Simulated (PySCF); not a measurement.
**C5H8GeO2: density, localisation and related maps**

```yaml
atoms:
  - { symbol: C, position_ang: [1.9794, -0.6266, 1.2021] }
  - { symbol: C, position_ang: [0.8563, -0.4941, 0.5095] }
  - { symbol: O, position_ang: [-0.2209, -1.2681, 0.7256] }
  - { symbol: Ge, position_ang: [-1.8087, -0.8128, -0.0179] }
  - { symbol: C, position_ang: [-1.5707, 1.1224, -0.0129] }
  - { symbol: C, position_ang: [-0.3233, 1.5316, -0.1995] }
  - { symbol: C, position_ang: [0.6999, 0.5166, -0.6205] }
  - { symbol: O, position_ang: [0.1641, -0.1548, -1.7484] }
  - { symbol: H, position_ang: [2.8348, -0.0095, 1.0002] }
  - { symbol: H, position_ang: [2.0615, -1.3543, 1.9886] }
  - { symbol: H, position_ang: [-2.0178, -1.6068, -1.2779] }
  - { symbol: H, position_ang: [-2.7423, -1.3008, 1.0639] }
  - { symbol: H, position_ang: [-2.3479, 1.8048, 0.2924] }
  - { symbol: H, position_ang: [0.0043, 2.5532, -0.0670] }
  - { symbol: H, position_ang: [1.6638, 0.9806, -0.8578] }
  - { symbol: H, position_ang: [0.7597, -0.8725, -1.9919] }
```

Geometry: GFN2-xTB.

The calculation used PySCF, B3LYP/def2-SVPD, SCF density, gas phase.

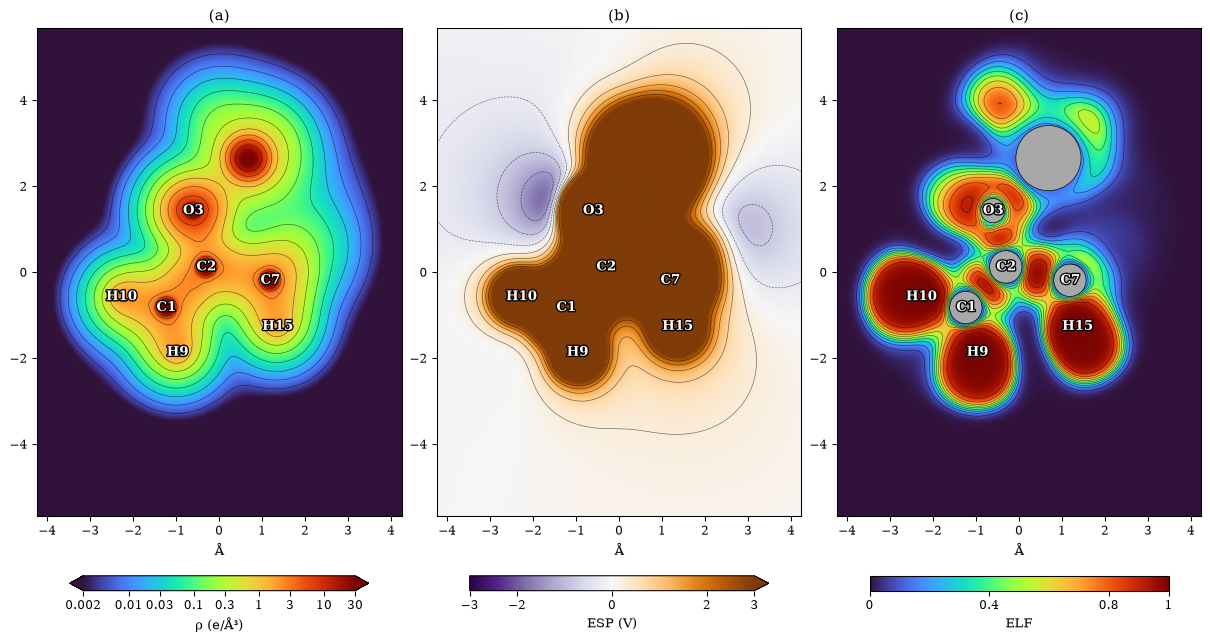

Figure 1. (a) total electron density; (b) electrostatic potential; (c) ELF on the plane of atoms C1, C2 and C7. Grey discs cover the atomic cores in the ELF map.

Q: Read the bonding off the picture.

A:
- The section cuts through C, O and H sites.
- C–C (1.33 Å): the density is about 2.3 e/Å³ at the midpoint; the ELF peaks at about 0.95 between the atoms; a short, multiple covalent bond.
- C–O (1.34 Å): the density is about 2.4 e/Å³ at the midpoint; the ELF peaks at about 0.90 between the atoms (a polar covalent bond).
- C–C (1.52 Å): ρ is about 1.7 e/Å³ halfway; the ELF peaks at about 0.95 between the atoms, as expected for a shared electron pair.
- The ELF also peaks beside O3, away from the bonds: lone-pair regions.
- In this plane, outside the dense part of the molecule, the potential is most negative (−1.8 V) near O3.

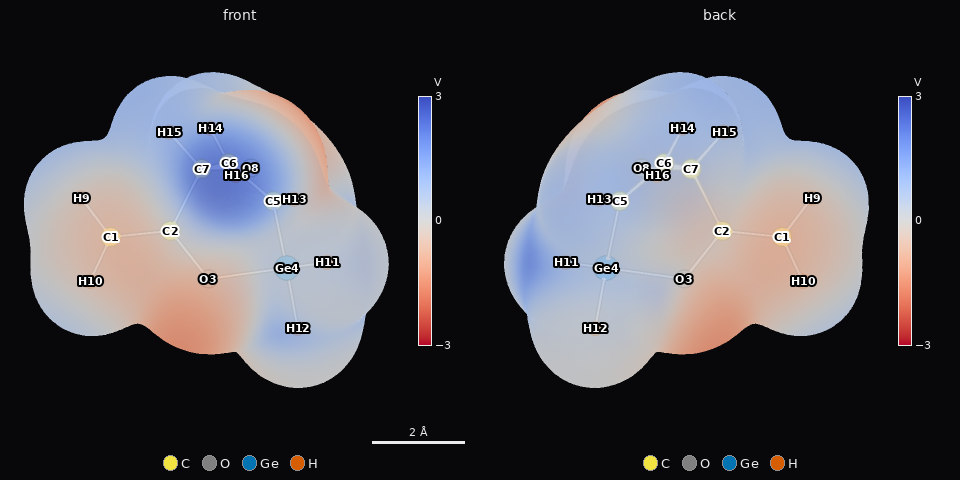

Figure 2. The electrostatic potential painted on the density surface at 0.002 e/bohr³, seen from the front and from behind; red is negative and blue positive.

Q: Where is the surface potential most negative and most positive?

A: The most negative region (about −1.4 V, or −32 kcal/mol for a unit charge) lies over O3, the most positive (about +2.3 V, or +53 kcal/mol for a unit charge) over H16. O3 is a likely acceptor of a hydrogen bond.

The TDDFT B3LYP/def2-SVPD run behind this (16 atoms in its input) took 1.9 min of wall time on one thread of Arm Neoverse V1, with a peak memory of 0.99 GiB. The host was shared with other jobs, which can slow a run.
